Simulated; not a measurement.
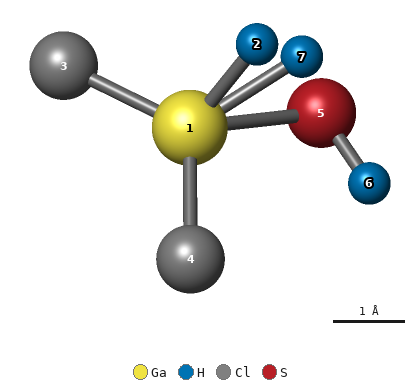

*The input geometry (ball-and-stick view, seen at a tilt; atoms are numbered from 1 in the order of the input). Sticks mark near contacts.*

Bond lengths as drawn: Cl–Ga 2.13 to 2.14 Å, Ga–H 1.73 to 1.88 Å, Ga–S 2.39 Å and H–S 1.35 Å.

## Molecular dynamics of GaH₃SCl₂ (part 1 of 5)

System: GaH₃SCl₂.
Method: RKS CAM-B3LYP-D4/def2-SVP.

It belongs to a series of runs on one base structure; here: dynamics from the highest image of the converged band. Figures and captions count atoms from 1; the log counts them from 0 in places.

### The program's output
```
Engine: dft, aarch64-unknown-linux-gnu
Functional definition: CAM-B3LYP
  parameter alpha = 0.19
  parameter beta = 0.46
  parameter omega = 0.33/bohr
  parameter ac = 0.81
  exchange = (1 - alpha - beta)*b88_x + beta*b88_x_sr(omega) + alpha*exact_x + beta*exact_x_lr(omega)
  correlation = (1 - ac)*vwn5_c + ac*lyp_c
1009 factors; integrals over basis functions are off by at most 2.7e-4 eV
318 factors; integrals over basis functions are off by at most 9.3e-7 eV
mean field evaluation 1: about -88294.2494 eV, gradient 2.7e1 eV
mean field evaluation 2: about -88294.1643 eV, gradient 3.2e1 eV
mean field evaluation 4: about -88295.7283 eV, gradient 6.5e-1 eV
mean field evaluation 8: about -88295.7299 eV, gradient 6.3e-3 eV
mean field -88295.72988928 eV, -3244.8082244359 hartree, gradient 1.2e-5 eV, S^2 0.000000; 0 other end points of the search recorded, 0 dependent functions left out
the calculation of the forces begins
reference -88295.73000825 eV, -3244.8082288078 hartree; 42, 42 occupied and 59, 59 virtual orbitals, 1009 factors
md step     0: t =     0.00 fs  T =   300.0 K  F+E_penalty+E_count = -88295.93695847 eV  E_kin = 0.193890 eV  conserved = -88295.74306847 eV  (25 SCF iters)
these checks for a lower state are left out or cut short: starts, cluster_reference, orbital_swaps, neighbouring_geometries, increment
1009 factors; integrals over basis functions are off by at most 2.7e-4 eV
318 factors; integrals over basis functions are off by at most 9.4e-7 eV
mean field evaluation 16: about -88295.7251 eV, gradient 7.5e-1 eV
mean field -88295.72775553 eV, -3244.8081460219 hartree, gradient 8.3e-5 eV, S^2 0.000000; 0 other end points of the search recorded, 0 dependent functions left out
the calculation of the forces begins
reference -88295.72787443 eV, -3244.8081503915 hartree; 42, 42 occupied and 59, 59 virtual orbitals, 1009 factors
md step     1: t =     0.50 fs  T =   296.6 K  F+E_penalty+E_count = -88295.93474284 eV  E_kin = 0.191705 eV  conserved = -88295.74303752 eV  (26 SCF iters)
[... from here on the SCF iterations and repeated set-up lines of each step are left out, up to the last step ...]
md step     2: t =     1.00 fs  T =   287.0 K  F+E_penalty+E_count = -88295.92847615 eV  E_kin = 0.185498 eV  conserved = -88295.74297851 eV  (26 SCF iters)
md step     3: t =     1.50 fs  T =   272.5 K  F+E_penalty+E_count = -88295.91904055 eV  E_kin = 0.176139 eV  conserved = -88295.74290202 eV  (26 SCF iters)
md step     4: t =     2.00 fs  T =   255.0 K  F+E_penalty+E_count = -88295.90760633 eV  E_kin = 0.164787 eV  conserved = -88295.74281909 eV  (26 SCF iters)
md step     5: t =     2.50 fs  T =   236.3 K  F+E_penalty+E_count = -88295.89545601 eV  E_kin = 0.152716 eV  conserved = -88295.74274016 eV  (26 SCF iters)
md step     6: t =     3.00 fs  T =   218.4 K  F+E_penalty+E_count = -88295.88382133 eV  E_kin = 0.141149 eV  conserved = -88295.74267282 eV  (26 SCF iters)
md step     7: t =     3.50 fs  T =   202.9 K  F+E_penalty+E_count = -88295.87375849 eV  E_kin = 0.131137 eV  conserved = -88295.74262132 eV  (26 SCF iters)
md step     8: t =     4.00 fs  T =   191.1 K  F+E_penalty+E_count = -88295.86607359 eV  E_kin = 0.123486 eV  conserved = -88295.74258733 eV  (24 SCF iters)
md step     9: t =     4.50 fs  T =   183.7 K  F+E_penalty+E_count = -88295.86130101 eV  E_kin = 0.118733 eV  conserved = -88295.74256844 eV  (24 SCF iters)
md step    10: t =     5.00 fs  T =   181.3 K  F+E_penalty+E_count = -88295.85973993 eV  E_kin = 0.117181 eV  conserved = -88295.74255940 eV  (26 SCF iters)
md step    11: t =     5.50 fs  T =   184.1 K  F+E_penalty+E_count = -88295.86153978 eV  E_kin = 0.118987 eV  conserved = -88295.74255266 eV  (26 SCF iters)
md step    12: t =     6.00 fs  T =   192.3 K  F+E_penalty+E_count = -88295.86682348 eV  E_kin = 0.124284 eV  conserved = -88295.74253975 eV  (26 SCF iters)
md step    13: t =     6.50 fs  T =   206.3 K  F+E_penalty+E_count = -88295.87582438 eV  E_kin = 0.133312 eV  conserved = -88295.74251288 eV  (26 SCF iters)
md step    14: t =     7.00 fs  T =   226.7 K  F+E_penalty+E_count = -88295.88900492 eV  E_kin = 0.146536 eV  conserved = -88295.74246919 eV  (25 SCF iters)
md step    15: t =     7.50 fs  T =   254.8 K  F+E_penalty+E_count = -88295.90710788 eV  E_kin = 0.164695 eV  conserved = -88295.74241307 eV  (25 SCF iters)
md step    16: t =     8.00 fs  T =   292.0 K  F+E_penalty+E_count = -88295.93109603 eV  E_kin = 0.188737 eV  conserved = -88295.74235914 eV  (25 SCF iters)
md step    17: t =     8.50 fs  T =   339.8 K  F+E_penalty+E_count = -88295.96193968 eV  E_kin = 0.219606 eV  conserved = -88295.74233364 eV  (25 SCF iters)
md step    18: t =     9.00 fs  T =   399.0 K  F+E_penalty+E_count = -88296.00023612 eV  E_kin = 0.257862 eV  conserved = -88295.74237433 eV  (25 SCF iters, 3 dispersion substeps)
md step    19: t =     9.50 fs  T =   469.0 K  F+E_penalty+E_count = -88296.04567004 eV  E_kin = 0.303143 eV  conserved = -88295.74252753 eV  (25 SCF iters, 3 dispersion substeps)
md step    20: t =    10.00 fs  T =   547.0 K  F+E_penalty+E_count = -88296.09636683 eV  E_kin = 0.353524 eV  conserved = -88295.74284326 eV  (25 SCF iters, 3 dispersion substeps)
md step    21: t =    10.50 fs  T =   626.5 K  F+E_penalty+E_count = -88296.14823490 eV  E_kin = 0.404876 eV  conserved = -88295.74335860 eV  (25 SCF iters, 3 dispersion substeps)
md step    22: t =    11.00 fs  T =   697.0 K  F+E_penalty+E_count = -88296.19453804 eV  E_kin = 0.450470 eV  conserved = -88295.74406834 eV  (25 SCF iters, 3 dispersion substeps)
md step    23: t =    11.50 fs  T =   744.7 K  F+E_penalty+E_count = -88296.22616876 eV  E_kin = 0.481299 eV  conserved = -88295.74486966 eV  (25 SCF iters, 3 dispersion substeps)
md step    24: t =    12.00 fs  T =   754.9 K  F+E_penalty+E_count = -88296.23339306 eV  E_kin = 0.487889 eV  conserved = -88295.74550393 eV  (25 SCF iters, 3 dispersion substeps)
md step    25: t =    12.50 fs  T =   718.3 K  F+E_penalty+E_count = -88296.20980507 eV  E_kin = 0.464239 eV  conserved = -88295.74556624 eV  (24 SCF iters, 3 dispersion substeps)
md step    26: t =    13.00 fs  T =   639.7 K  F+E_penalty+E_count = -88296.15812196 eV  E_kin = 0.413424 eV  conserved = -88295.74469762 eV  (25 SCF iters, 3 dispersion substeps)
md step    27: t =    13.50 fs  T =   544.3 K  F+E_penalty+E_count = -88296.09477060 eV  E_kin = 0.351780 eV  conserved = -88295.74299097 eV  (26 SCF iters, 3 dispersion substeps)
md step    28: t =    14.00 fs  T =   474.0 K  F+E_penalty+E_count = -88296.04760386 eV  E_kin = 0.306346 eV  conserved = -88295.74125836 eV  (26 SCF iters, 3 dispersion substeps)
md step    29: t =    14.50 fs  T =   468.6 K  F+E_penalty+E_count = -88296.04346989 eV  E_kin = 0.302832 eV  conserved = -88295.74063838 eV  (26 SCF iters, 3 dispersion substeps)
md step    30: t =    15.00 fs  T =   541.9 K  F+E_penalty+E_count = -88296.09183106 eV  E_kin = 0.350225 eV  conserved = -88295.74160585 eV  (26 SCF iters, 3 dispersion substeps)
md step    31: t =    15.50 fs  T =   672.5 K  F+E_penalty+E_count = -88296.17813450 eV  E_kin = 0.434639 eV  conserved = -88295.74349502 eV  (25 SCF iters, 3 dispersion substeps)
md step    32: t =    16.00 fs  T =   817.2 K  F+E_penalty+E_count = -88296.27332507 eV  E_kin = 0.528160 eV  conserved = -88295.74516485 eV  (26 SCF iters, 3 dispersion substeps)
md step    33: t =    16.50 fs  T =   935.4 K  F+E_penalty+E_count = -88296.35049379 eV  E_kin = 0.604561 eV  conserved = -88295.74593320 eV  (25 SCF iters, 3 dispersion substeps)
md step    34: t =    17.00 fs  T =  1005.3 K  F+E_penalty+E_count = -88296.39553916 eV  E_kin = 0.649721 eV  conserved = -88295.74581857 eV  (26 SCF iters, 3 dispersion substeps)
md step    35: t =    17.50 fs  T =  1025.2 K  F+E_penalty+E_count = -88296.40776555 eV  E_kin = 0.662563 eV  conserved = -88295.74520236 eV  (26 SCF iters, 3 dispersion substeps)
md step    36: t =    18.00 fs  T =  1006.2 K  F+E_penalty+E_count = -88296.39473507 eV  E_kin = 0.650276 eV  conserved = -88295.74445911 eV  (26 SCF iters, 3 dispersion substeps)
md step    37: t =    18.50 fs  T =   963.8 K  F+E_penalty+E_count = -88296.36672107 eV  E_kin = 0.622918 eV  conserved = -88295.74380326 eV  (25 SCF iters, 3 dispersion substeps)
md step    38: t =    19.00 fs  T =   912.8 K  F+E_penalty+E_count = -88296.33327449 eV  E_kin = 0.589973 eV  conserved = -88295.74330174 eV  (26 SCF iters, 3 dispersion substeps)
md step    39: t =    19.50 fs  T =   864.9 K  F+E_penalty+E_count = -88296.30195659 eV  E_kin = 0.559017 eV  conserved = -88295.74294002 eV  (24 SCF iters, 3 dispersion substeps)
md step    40: t =    20.00 fs  T =   828.8 K  F+E_penalty+E_count = -88296.27835574 eV  E_kin = 0.535677 eV  conserved = -88295.74267881 eV  (26 SCF iters, 3 dispersion substeps)
md step    41: t =    20.50 fs  T =   810.8 K  F+E_penalty+E_count = -88296.26652838 eV  E_kin = 0.524034 eV  conserved = -88295.74249388 eV  (26 SCF iters, 3 dispersion substeps)
md step    42: t =    21.00 fs  T =   815.3 K  F+E_penalty+E_count = -88296.26931252 eV  E_kin = 0.526930 eV  conserved = -88295.74238287 eV  (26 SCF iters, 3 dispersion substeps)
md step    43: t =    21.50 fs  T =   844.8 K  F+E_penalty+E_count = -88296.28833140 eV  E_kin = 0.545966 eV  conserved = -88295.74236500 eV  (25 SCF iters, 3 dispersion substeps)
md step    44: t =    22.00 fs  T =   899.3 K  F+E_penalty+E_count = -88296.32369712 eV  E_kin = 0.581223 eV  conserved = -88295.74247442 eV  (26 SCF iters, 3 dispersion substeps)
md step    45: t =    22.50 fs  T =   976.0 K  F+E_penalty+E_count = -88296.37352755 eV  E_kin = 0.630782 eV  conserved = -88295.74274576 eV  (25 SCF iters, 3 dispersion substeps)
md step    46: t =    23.00 fs  T =  1068.0 K  F+E_penalty+E_count = -88296.43344058 eV  E_kin = 0.690232 eV  conserved = -88295.74320840 eV  (26 SCF iters, 3 dispersion substeps)
md step    47: t =    23.50 fs  T =  1164.0 K  F+E_penalty+E_count = -88296.49619133 eV  E_kin = 0.752323 eV  conserved = -88295.74386832 eV  (25 SCF iters, 3 dispersion substeps)
md step    48: t =    24.00 fs  T =  1248.8 K  F+E_penalty+E_count = -88296.55174188 eV  E_kin = 0.807069 eV  conserved = -88295.74467246 eV  (25 SCF iters, 3 dispersion substeps)
md step    49: t =    24.50 fs  T =  1304.0 K  F+E_penalty+E_count = -88296.58826026 eV  E_kin = 0.842797 eV  conserved = -88295.74546352 eV  (24 SCF iters, 3 dispersion substeps)
md step    50: t =    25.00 fs  T =  1313.3 K  F+E_penalty+E_count = -88296.59471501 eV  E_kin = 0.848777 eV  conserved = -88295.74593806 eV  (25 SCF iters, 3 dispersion substeps)
md step    51: t =    25.50 fs  T =  1268.5 K  F+E_penalty+E_count = -88296.56553463 eV  E_kin = 0.819847 eV  conserved = -88295.74568777 eV  (25 SCF iters, 3 dispersion substeps)
md step    52: t =    26.00 fs  T =  1179.1 K  F+E_penalty+E_count = -88296.50646587 eV  E_kin = 0.762030 eV  conserved = -88295.74443559 eV  (24 SCF iters, 3 dispersion substeps)
md step    53: t =    26.50 fs  T =  1076.2 K  F+E_penalty+E_count = -88296.43801156 eV  E_kin = 0.695573 eV  conserved = -88295.74243860 eV  (25 SCF iters, 3 dispersion substeps)
md step    54: t =    27.00 fs  T =  1006.0 K  F+E_penalty+E_count = -88296.39084999 eV  E_kin = 0.650174 eV  conserved = -88295.74067577 eV  (25 SCF iters, 3 dispersion substeps)
md step    55: t =    27.50 fs  T =  1007.2 K  F+E_penalty+E_count = -88296.39127082 eV  E_kin = 0.650976 eV  conserved = -88295.74029450 eV  (25 SCF iters, 3 dispersion substeps)
md step    56: t =    28.00 fs  T =  1088.1 K  F+E_penalty+E_count = -88296.44484517 eV  E_kin = 0.703248 eV  conserved = -88295.74159686 eV  (25 SCF iters, 3 dispersion substeps)
md step    57: t =    28.50 fs  T =  1220.0 K  F+E_penalty+E_count = -88296.53219370 eV  E_kin = 0.788455 eV  conserved = -88295.74373909 eV  (25 SCF iters, 3 dispersion substeps)
md step    58: t =    29.00 fs  T =  1354.4 K  F+E_penalty+E_count = -88296.62087333 eV  E_kin = 0.875331 eV  conserved = -88295.74554217 eV  (25 SCF iters, 3 dispersion substeps)
md step    59: t =    29.50 fs  T =  1448.4 K  F+E_penalty+E_count = -88296.68248048 eV  E_kin = 0.936103 eV  conserved = -88295.74637728 eV  (24 SCF iters, 3 dispersion substeps)
md step    60: t =    30.00 fs  T =  1479.5 K  F+E_penalty+E_count = -88296.70251161 eV  E_kin = 0.956214 eV  conserved = -88295.74629755 eV  (25 SCF iters, 3 dispersion substeps)
md step    61: t =    30.50 fs  T =  1446.3 K  F+E_penalty+E_count = -88296.68043042 eV  E_kin = 0.934765 eV  conserved = -88295.74566513 eV  (28 SCF iters, 3 dispersion substeps)
md step    62: t =    31.00 fs  T =  1361.5 K  F+E_penalty+E_count = -88296.62474513 eV  E_kin = 0.879927 eV  conserved = -88295.74481839 eV  (29 SCF iters, 3 dispersion substeps)
md step    63: t =    31.50 fs  T =  1244.0 K  F+E_penalty+E_count = -88296.54796678 eV  E_kin = 0.804010 eV  conserved = -88295.74395650 eV  (29 SCF iters, 3 dispersion substeps)
md step    64: t =    32.00 fs  T =  1114.4 K  F+E_penalty+E_count = -88296.46340211 eV  E_kin = 0.720238 eV  conserved = -88295.74316373 eV  (29 SCF iters, 3 dispersion substeps)
md step    65: t =    32.50 fs  T =   992.0 K  F+E_penalty+E_count = -88296.38360966 eV  E_kin = 0.641137 eV  conserved = -88295.74247239 eV  (29 SCF iters, 3 dispersion substeps)
md step    66: t =    33.00 fs  T =   894.0 K  F+E_penalty+E_count = -88296.31967273 eV  E_kin = 0.577761 eV  conserved = -88295.74191183 eV  (29 SCF iters, 3 dispersion substeps)
md step    67: t =    33.50 fs  T =   834.1 K  F+E_penalty+E_count = -88296.28058268 eV  E_kin = 0.539053 eV  conserved = -88295.74152985 eV  (29 SCF iters, 3 dispersion substeps)
md step    68: t =    34.00 fs  T =   821.7 K  F+E_penalty+E_count = -88296.27242944 eV  E_kin = 0.531045 eV  conserved = -88295.74138431 eV  (29 SCF iters, 3 dispersion substeps)
md step    69: t =    34.50 fs  T =   860.2 K  F+E_penalty+E_count = -88296.29749028 eV  E_kin = 0.555968 eV  conserved = -88295.74152238 eV  (29 SCF iters, 3 dispersion substeps)
md step    70: t =    35.00 fs  T =   946.2 K  F+E_penalty+E_count = -88296.35351444 eV  E_kin = 0.611551 eV  conserved = -88295.74196385 eV  (29 SCF iters, 3 dispersion substeps)
md step    71: t =    35.50 fs  T =  1068.8 K  F+E_penalty+E_count = -88296.43347515 eV  E_kin = 0.690784 eV  conserved = -88295.74269131 eV  (29 SCF iters, 3 dispersion substeps)
md step    72: t =    36.00 fs  T =  1210.4 K  F+E_penalty+E_count = -88296.52590771 eV  E_kin = 0.782250 eV  conserved = -88295.74365783 eV  (29 SCF iters, 3 dispersion substeps)
md step    73: t =    36.50 fs  T =  1347.7 K  F+E_penalty+E_count = -88296.61578798 eV  E_kin = 0.871006 eV  conserved = -88295.74478163 eV  (29 SCF iters, 3 dispersion substeps)
md step    74: t =    37.00 fs  T =  1454.6 K  F+E_penalty+E_count = -88296.68602729 eV  E_kin = 0.940109 eV  conserved = -88295.74591799 eV  (29 SCF iters, 3 dispersion substeps)
md step    75: t =    37.50 fs  T =  1505.8 K  F+E_penalty+E_count = -88296.72000267 eV  E_kin = 0.973199 eV  conserved = -88295.74680344 eV  (28 SCF iters, 3 dispersion substeps)
md step    76: t =    38.00 fs  T =  1483.5 K  F+E_penalty+E_count = -88296.70584044 eV  E_kin = 0.958812 eV  conserved = -88295.74702855 eV  (26 SCF iters, 3 dispersion substeps)
md step    77: t =    38.50 fs  T =  1387.1 K  F+E_penalty+E_count = -88296.64261202 eV  E_kin = 0.896451 eV  conserved = -88295.74616122 eV  (27 SCF iters, 3 dispersion substeps)
md step    78: t =    39.00 fs  T =  1241.1 K  F+E_penalty+E_count = -88296.54624908 eV  E_kin = 0.802113 eV  conserved = -88295.74413563 eV  (29 SCF iters, 3 dispersion substeps)
md step    79: t =    39.50 fs  T =  1095.1 K  F+E_penalty+E_count = -88296.44946316 eV  E_kin = 0.707771 eV  conserved = -88295.74169258 eV  (29 SCF iters, 3 dispersion substeps)
md step    80: t =    40.00 fs  T =  1005.3 K  F+E_penalty+E_count = -88296.38994721 eV  E_kin = 0.649733 eV  conserved = -88295.74021419 eV  (29 SCF iters, 3 dispersion substeps)
md step    81: t =    40.50 fs  T =  1004.8 K  F+E_penalty+E_count = -88296.39006219 eV  E_kin = 0.649405 eV  conserved = -88295.74065674 eV  (29 SCF iters, 3 dispersion substeps)
md step    82: t =    41.00 fs  T =  1084.0 K  F+E_penalty+E_count = -88296.44319716 eV  E_kin = 0.700586 eV  conserved = -88295.74261122 eV  (29 SCF iters, 3 dispersion substeps)
md step    83: t =    41.50 fs  T =  1198.8 K  F+E_penalty+E_count = -88296.51951609 eV  E_kin = 0.774783 eV  conserved = -88295.74473310 eV  (29 SCF iters, 3 dispersion substeps)
md step    84: t =    42.00 fs  T =  1298.7 K  F+E_penalty+E_count = -88296.58532095 eV  E_kin = 0.839366 eV  conserved = -88295.74595524 eV  (28 SCF iters, 3 dispersion substeps)
md step    85: t =    42.50 fs  T =  1351.1 K  F+E_penalty+E_count = -88296.61929404 eV  E_kin = 0.873231 eV  conserved = -88295.74606348 eV  (28 SCF iters, 3 dispersion substeps)
md step    86: t =    43.00 fs  T =  1348.2 K  F+E_penalty+E_count = -88296.61678284 eV  E_kin = 0.871366 eV  conserved = -88295.74541634 eV  (27 SCF iters, 3 dispersion substeps)
md step    87: t =    43.50 fs  T =  1300.9 K  F+E_penalty+E_count = -88296.58527728 eV  E_kin = 0.840802 eV  conserved = -88295.74447526 eV  (28 SCF iters, 3 dispersion substeps)
md step    88: t =    44.00 fs  T =  1228.7 K  F+E_penalty+E_count = -88296.53770125 eV  E_kin = 0.794139 eV  conserved = -88295.74356234 eV  (29 SCF iters, 3 dispersion substeps)
md step    89: t =    44.50 fs  T =  1152.0 K  F+E_penalty+E_count = -88296.48735644 eV  E_kin = 0.744520 eV  conserved = -88295.74283651 eV  (29 SCF iters, 3 dispersion substeps)
md step    90: t =    45.00 fs  T =  1087.5 K  F+E_penalty+E_count = -88296.44520307 eV  E_kin = 0.702854 eV  conserved = -88295.74234874 eV  (29 SCF iters, 3 dispersion substeps)
md step    91: t =    45.50 fs  T =  1047.1 K  F+E_penalty+E_count = -88296.41881474 eV  E_kin = 0.676719 eV  conserved = -88295.74209559 eV  (29 SCF iters, 3 dispersion substeps)
md step    92: t =    46.00 fs  T =  1037.0 K  F+E_penalty+E_count = -88296.41224005 eV  E_kin = 0.670187 eV  conserved = -88295.74205345 eV  (29 SCF iters, 3 dispersion substeps)
md step    93: t =    46.50 fs  T =  1058.5 K  F+E_penalty+E_count = -88296.42626670 eV  E_kin = 0.684077 eV  conserved = -88295.74218971 eV  (29 SCF iters, 3 dispersion substeps)
md step    94: t =    47.00 fs  T =  1108.4 K  F+E_penalty+E_count = -88296.45885983 eV  E_kin = 0.716383 eV  conserved = -88295.74247732 eV  (29 SCF iters, 3 dispersion substeps)
md step    95: t =    47.50 fs  T =  1180.1 K  F+E_penalty+E_count = -88296.50562045 eV  E_kin = 0.762730 eV  conserved = -88295.74289079 eV  (26 SCF iters, 3 dispersion substeps)
md step    96: t =    48.00 fs  T =  1263.8 K  F+E_penalty+E_count = -88296.56020537 eV  E_kin = 0.816791 eV  conserved = -88295.74341417 eV  (29 SCF iters, 3 dispersion substeps)
md step    97: t =    48.50 fs  T =  1347.1 K  F+E_penalty+E_count = -88296.61464155 eV  E_kin = 0.870599 eV  conserved = -88295.74404206 eV  (28 SCF iters, 3 dispersion substeps)
md step    98: t =    49.00 fs  T =  1415.5 K  F+E_penalty+E_count = -88296.65957642 eV  E_kin = 0.914820 eV  conserved = -88295.74475639 eV  (29 SCF iters, 3 dispersion substeps)
md step    99: t =    49.50 fs  T =  1453.3 K  F+E_penalty+E_count = -88296.68477541 eV  E_kin = 0.939291 eV  conserved = -88295.74548487 eV  (28 SCF iters, 3 dispersion substeps)
md step   100: t =    50.00 fs  T =  1445.9 K  F+E_penalty+E_count = -88296.68051838 eV  E_kin = 0.934485 eV  conserved = -88295.74603306 eV  (27 SCF iters, 3 dispersion substeps)
md step   101: t =    50.50 fs  T =  1384.4 K  F+E_penalty+E_count = -88296.64081107 eV  E_kin = 0.894768 eV  conserved = -88295.74604342 eV  (28 SCF iters, 3 dispersion substeps)
md step   102: t =    51.00 fs  T =  1274.4 K  F+E_penalty+E_count = -88296.56874284 eV  E_kin = 0.823628 eV  conserved = -88295.74511498 eV  (29 SCF iters, 3 dispersion substeps)
md step   103: t =    51.50 fs  T =  1142.9 K  F+E_penalty+E_count = -88296.48186331 eV  E_kin = 0.738668 eV  conserved = -88295.74319543 eV  (29 SCF iters, 3 dispersion substeps)
md step   104: t =    52.00 fs  T =  1037.8 K  F+E_penalty+E_count = -88296.41177661 eV  E_kin = 0.670742 eV  conserved = -88295.74103470 eV  (29 SCF iters, 3 dispersion substeps)
md step   105: t =    52.50 fs  T =  1009.0 K  F+E_penalty+E_count = -88296.39210719 eV  E_kin = 0.652105 eV  conserved = -88295.74000178 eV  (29 SCF iters, 3 dispersion substeps)
md step   106: t =    53.00 fs  T =  1079.1 K  F+E_penalty+E_count = -88296.43839066 eV  E_kin = 0.697425 eV  conserved = -88295.74096572 eV  (29 SCF iters, 3 dispersion substeps)
md step   107: t =    53.50 fs  T =  1226.1 K  F+E_penalty+E_count = -88296.53577480 eV  E_kin = 0.792408 eV  conserved = -88295.74336726 eV  (28 SCF iters, 3 dispersion substeps)
md step   108: t =    54.00 fs  T =  1394.6 K  F+E_penalty+E_count = -88296.64705507 eV  E_kin = 0.901309 eV  conserved = -88295.74574582 eV  (29 SCF iters, 3 dispersion substeps)
md step   109: t =    54.50 fs  T =  1527.0 K  F+E_penalty+E_count = -88296.73391047 eV  E_kin = 0.986894 eV  conserved = -88295.74701665 eV  (28 SCF iters, 3 dispersion substeps)
md step   110: t =    55.00 fs  T =  1588.4 K  F+E_penalty+E_count = -88296.77360257 eV  E_kin = 1.026583 eV  conserved = -88295.74701937 eV  (28 SCF iters, 3 dispersion substeps)
```

Run time: the CAM-B3LYP-D4/def2-SVP dynamics run behind this (7 atoms in its input) took 5.4 min of wall time on 4 threads of Arm Neoverse V2, with a peak memory of 0.3 GiB. Launch command: `dft run input.yaml --threads 4 --pin off --max-ram 5120MiB --backend cpu --events-out ev --progress --plain --runs-dir out`. The host was shared, and the program was a development build.
